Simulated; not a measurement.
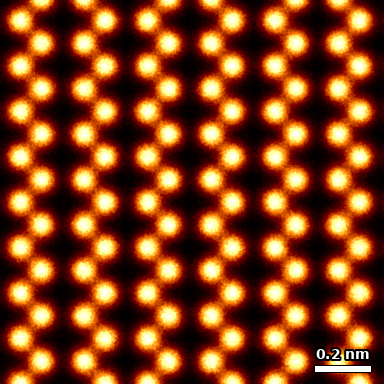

HAADF-like image of Ru (P6_3/mmc, No. 194) along [201]. The image is simulated as a sum over atoms of Z^1.7, blurred by a 0.74 Å probe (no channelling). Shot noise was added. Atomic positions: a calculation's starting geometry.

Question: What can be read from this image?

Answer: The columns repeat on a centred rectangular net of 1.66 × 4.64 Å (plane group c2mm). All columns are alike (Ru). The shortest distance between visible columns is 1.13 Å in projection. Along the beam the structure repeats every 6.82 Å (by the cell; the image doesn't show it).

Timing: a run of the calculation behind this (2 atoms in its input) needed 6.2 s of wall time on 4 threads (processor not recorded). The program was a development build.
